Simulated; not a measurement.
# Amorphous 88HfO₂-12Y₂O₃ (mol %): density of states by PBEsol, PBE, r²SCAN and HSE06

Amorphous 88HfO₂-12Y₂O₃ (mol %). The cell has 81 atoms. It was melted and quenched with a classical force field, with Zr and Er in place of Hf and Y, then relaxed with PBE. The same atoms were then run with PBEsol, PBE, r²SCAN and HSE06, each at the Γ point alone. Each curve has its zero at its own highest filled level.

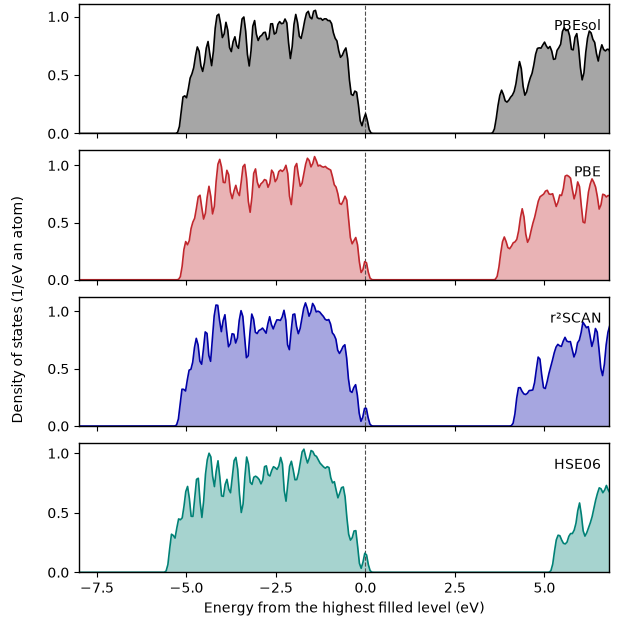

| functional | gap (eV) |
| --- | --- |
| PBEsol | 3.70 |
| PBE | 3.79 |
| r²SCAN | 4.24 |
| HSE06 | 5.31 |

From PBEsol to HSE06 the gap grows by 1.61 eV, from 3.70 to 5.31 eV. Spin–orbit coupling is left out.

Unless a measurement is named, the values are calculated.

Run times and hardware (SCF and DOS, Y6Hf22O53, 81 atoms, k-mesh 1×1×1), all on 4 threads of Intel Xeon 6975P-C (Granite Rapids), shared host:

| level | cutoff | wall time |
| --- | --- | --- |
| PBE | 420 eV | 13 s |
| HSE06 | 420 eV | 4.4 min |
| r2SCAN | 500 eV | 26 s |
| PBEsol | 420 eV | 14 s |
